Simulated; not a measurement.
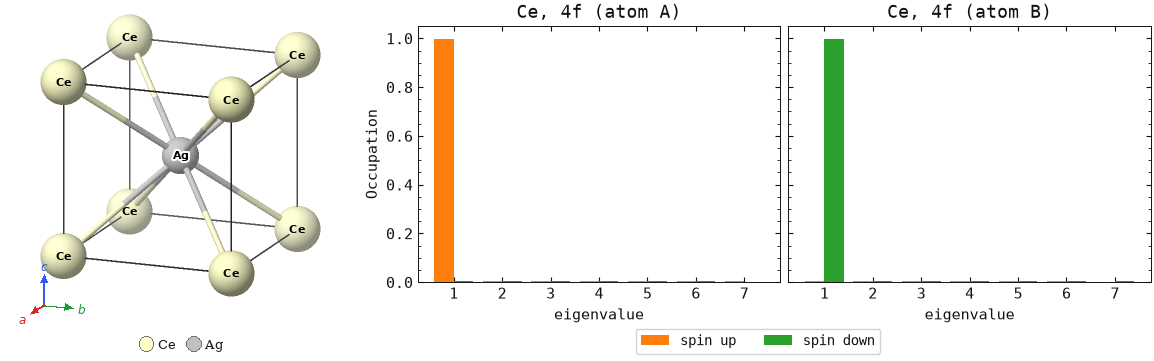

Eigenvalues of the local occupation matrix of the f shell, one panel for each unlike atom (Löwdin-orthogonalised atomic projectors). The structure is drawn too.

The material is CeAg, space group Pm-3m, 4 atoms in the cell, CsCl type.

Level of theory: DFT PBE+U, scalar-relativistic, plane waves, PAW, Ueff = 5 eV on Ce f, spin-polarised, 4×4×4 k mesh, 420 eV cutoff.

### What configuration do these occupations show?

Counting eigenvalues over 0.6 as filled, Ce (atom A) has 1 filled f state (f¹), 1 up and 0 down; the eigenvalues sum to 1.0; Ce (atom B) has 1 filled f state (f¹), 0 up and 1 down; the eigenvalues sum to 1.0.

The run may have settled in a state above the lowest, so this need not be the ground state. The k mesh is coarse for this system.

The PBE+U single point behind this (4 atoms in its input) took 16 s of wall time on 2 threads of Arm Neoverse V2, with a peak memory of 0.49 GiB. The host was shared, and the program was a development build.
